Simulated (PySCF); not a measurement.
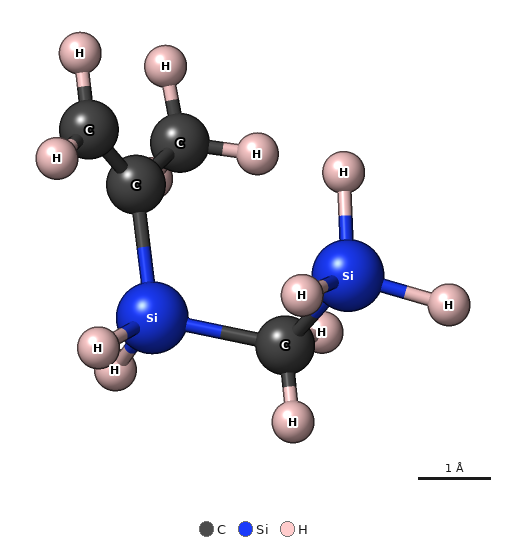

**Figure 1.** The input geometry (ball-and-stick view, seen at a tilt). Bond lengths as drawn: C–C 1.33 to 1.50 Å, C–H 1.08 to 1.09 Å, C–Si 1.89 to 1.90 Å and H–Si 1.46 to 1.47 Å.

# Run report: C₄H₁₂Si₂, NMR shielding calculation

System: C₄H₁₂Si₂.
Method: GIAO PBE0/pcSseg-1 NMR shielding, non-relativistic, gas phase (PySCF 2.14.0).

The geometry comes from this level: GFN2-xTB. Figures and captions count atoms from 1; the log counts them from 0 in places.

The input
```
{"job": {"kind": "nmr", "xc": "PBE0", "basis": "pcSseg-1"}, "charge": 0, "multiplicity": 1}
C     -1.488605     1.342601     1.161842
C     -1.241243     0.227931     0.488648
C     -2.017613    -0.113046    -0.747572
Si     0.104995    -0.989605     1.014091
C      1.450765    -1.062919    -0.330613
Si     2.228625     0.607097    -0.793989
H     -2.251635     2.044622     0.856633
H     -0.939297     1.603116     2.050850
H     -1.347968    -0.178446    -1.604794
H     -2.780168     0.635422    -0.957677
H     -2.500672    -1.082856    -0.632375
H      0.686128    -0.562471     2.291683
H     -0.493658    -2.326127     1.178322
H      2.238539    -1.736939     0.005984
H      1.031739    -1.519686    -1.227941
H      3.254864     0.396678    -1.822202
H      2.850607     1.211444     0.385537
H      1.205836     1.509502    -1.328085
```

The first line tells a small driver script what to run in PySCF; the rest is the geometry in Å.

Launched with:
```bash
OMP_NUM_THREADS=1 python <driver script> task.json out
```

The program's output
```
coarse grid: 15032 points
cycle   1  E = -738.0393164282  dE =  2.097e-01  |g| = 4.439e-01  |ddm| = 3.664e+00
cycle   2  E = -738.0245924177  dE =  1.472e-02  |g| = 4.978e-01  |ddm| = 8.188e-01
cycle   3  E = -738.0905459434  dE = -6.595e-02  |g| = 4.698e-02  |ddm| = 4.820e-01
cycle   4  E = -738.0909100637  dE = -3.641e-04  |g| = 3.067e-02  |ddm| = 7.036e-02
cycle   5  E = -738.0911431734  dE = -2.331e-04  |g| = 7.425e-03  |ddm| = 2.948e-02
cycle   6  E = -738.0911563844  dE = -1.321e-05  |g| = 2.289e-03  |ddm| = 8.049e-03
cycle   7  E = -738.0911577363  dE = -1.352e-06  |g| = 2.997e-04  |ddm| = 2.238e-03
final grid: 133152 points
cycle   8  E = -738.1256393837  dE = -2.685e-05  |g| = 7.181e-03  |ddm| = 2.308e-02
cycle   9  E = -738.1256342907  dE =  5.093e-06  |g| = 8.384e-03  |ddm| = 1.390e-02
cycle  10  E = -738.1256530023  dE = -1.871e-05  |g| = 7.960e-04  |ddm| = 7.715e-03
cycle  11  E = -738.1256531373  dE = -1.350e-07  |g| = 2.923e-04  |ddm| = 8.345e-04
cycle  12  E = -738.1256531585  dE = -2.124e-08  |g| = 6.284e-05  |ddm| = 2.710e-04
cycle  13  E = -738.1256531594  dE = -8.890e-10  |g| = 2.151e-05  |ddm| = 7.348e-05
```

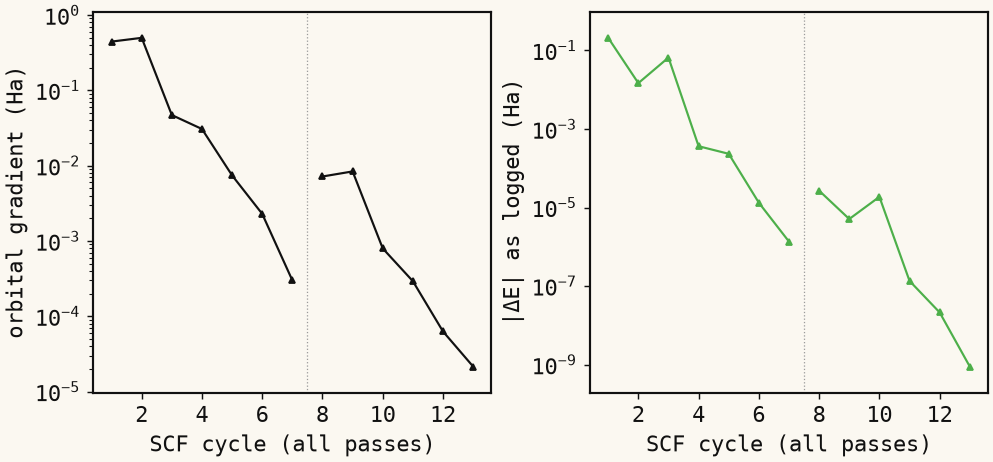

**Figure 2.** Convergence of the self-consistent field: orbital gradient and size of the energy change against the SCF cycle. The dotted line marks the change from a coarse to the final integration grid. The first 7 cycles use a coarse grid, the final grid takes over at cycle 8, and the field converges after 13 cycles in all.

```
converged SCF energy = -738.1256531594

GIAO shielding tensors (ppm)
atom      isotropic    diamagn.    paramagn.     s11        s22        s33       span
  0 C       50.792     253.280    -202.488    -62.611     72.073    142.914    205.524
  1 C       36.384     264.207    -227.823    -80.007     11.280    177.877    257.883
  2 C      160.117     247.768     -87.651    145.232    149.540    185.580     40.348
  3 Si     386.237     882.472    -496.236    351.902    387.835    418.973     67.071
  4 C      200.510     258.278     -57.768    194.330    197.967    209.233     14.903
  5 Si     424.926     880.328    -455.402    400.819    406.979    466.980     66.162
  6 H       25.667      31.188      -5.521     22.191     25.321     29.488      7.297
  7 H       25.991      32.282      -6.291     22.549     24.756     30.667      8.118
  8 H       29.721      32.022      -2.301     25.256     30.305     33.601      8.345
  9 H       29.753      30.362      -0.609     26.308     27.939     35.011      8.703
 10 H       29.694      29.467       0.227     25.740     28.219     35.125      9.385
 11 H       27.357      31.235      -3.878     24.311     25.683     32.077      7.766
 12 H       27.026      30.124      -3.098     23.958     25.007     32.112      8.154
 13 H       31.944      30.456       1.488     26.567     28.638     40.627     14.061
 14 H       31.735      33.148      -1.413     27.049     29.066     39.089     12.040
 15 H       27.657      28.862      -1.205     24.028     25.246     33.695      9.667
 16 H       27.910      29.851      -1.941     24.560     26.033     33.136      8.576
 17 H       27.899      30.593      -2.695     23.835     27.885     31.977      8.142
```

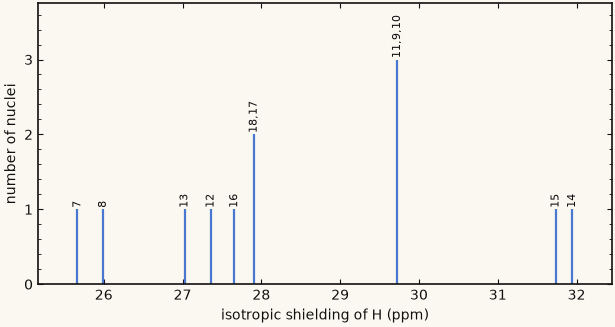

**Figure 3.** Isotropic shieldings of the hydrogen nuclei in this fixed geometry, labelled by atom number; shielding grows to the right, so chemical shift grows to the left. The least shielded is H7 (25.7 ppm), the most shielded H14 (31.9 ppm).

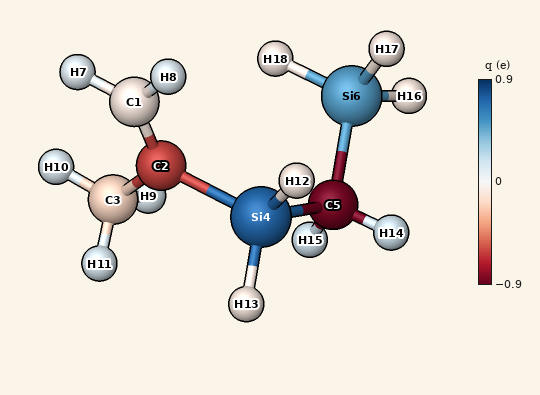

**Figure 4.** Mulliken charges, as the colour of each atom (ball-and-stick view, seen at a tilt; atoms are numbered from 1 in the order of the input; Mulliken charges depend strongly on the basis). By element: C −0.85 to −0.08, Si +0.49 to +0.71 and H −0.09 to +0.17 e.

Results in brief

- outcome: converged
- total energy: −738.125653 hartree
- HOMO: −7.53 eV
- LUMO: −0.09 eV
- dipole moment: 0.66 D
- isotropic shielding, C: 36.4 to 200.5 ppm
- isotropic shielding, Si: 386.2 to 424.9 ppm
- isotropic shielding, H: 25.7 to 31.9 ppm
- hardware: 1 CPU thread, shared host
- wall time: 25 s
- peak memory: 0.76 GiB

Hardware used: one thread of Intel Xeon at 2.6 GHz. The machine was shared with other jobs.
